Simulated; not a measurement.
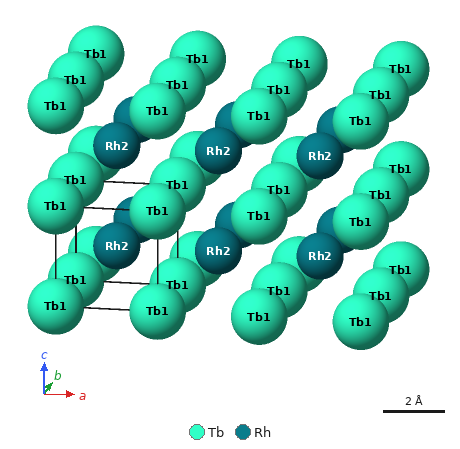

Starting structure of a crystal of TbRh (a generated structure, set up in Pm-3m). Style: spheres-only. Shown: the cell of the calculation, repeated 3 × 2 × 2 with one cell outlined, slightly off an axis.

Theory: DFT PBE, scalar-relativistic, plane waves, PAW; 4f electrons in the core of a trivalent norm-conserving potential; settings changed.

The input:
```yaml
crystal:
  lattice:
    - [3.41034314, 0.0, 0.0]
    - [0.0, 3.41034314, 0.0]
    - [0.0, 0.0, 3.41034314]
  atoms:
    - { symbol: Tb, position: [0.0, 0.0, 0.0] }
    - { symbol: Rh, position: [0.5, 0.5, 0.5] }
kpoints:
  mp_grid: { grid: [16, 16, 16] }
hamiltonian:
  xc: pbe
  pseudopotentials:
    kind: paw
    paw: { Tb: "pseudopotentials/pbe/nc/lanthanide_3plus/Tb.nc.paw" }
scf:
  occupations: { method: gaussian, width: 0.1 }
output:
  forces: true
  eigenvalues: true
  stress: true
relax:
  adjacent_minimum: "off"
  f_tol: 0.005
  max_steps: 80
  cell: { stress_tol: 0.05 }
  max_displacement: 0.3
```

Command:
```bash
dft run input.yaml --threads 1 --pin off --max-ram 2560MiB --backend cpu --events-out ev --progress --plain --runs-dir out
```

Question: What does the optimiser find from here?

Answer: The energy falls by 9.7 meV per cell of the calculation in 2 accepted moves (4 points after the start). All forces vanish by symmetry, so only the cell relaxes. Pressure: 3.05 GPa at the start and 0.01 GPa at the end. The line search rejected the trial step at point 1 of the run. The SCF was repeated once at an unchanged geometry on a basis and grid sized afresh for the cell, which shifted the energy by 0.1 meV per cell of the calculation at most. No atom moves by more than 0.005 Å relative to the cell. The drawn cell changes as follows: a = b = c 3.410 → 3.440 Å (+0.9 %); the volume changes by +2.6 %. Some distances before and after: Tb1–Tb1 3.410 → 3.440 Å, Tb1–Rh2 2.953 → 2.979 Å. The space group stays Pm-3m (No. 221).

Final geometry:

```xyz
2
Lattice="3.4400 0.0000 0.0000 0.0000 3.4400 0.0000 0.0000 0.0000 3.4400" Properties=species:S:1:pos:R:3 pbc="T T T"
Tb    0.0000    0.0000    0.0000
Rh    1.7200    1.7200    1.7200
```

After the run, drawn alike:

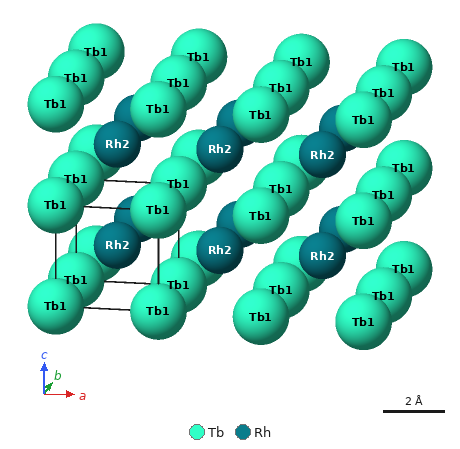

Cost: the run behind this (2 atoms in its input) took 2.1 min on one thread of Intel Xeon at 2.5 GHz (Skylake/Cascade Lake), with a peak memory of 0.5 GiB. The host was shared, and the program was a development build.
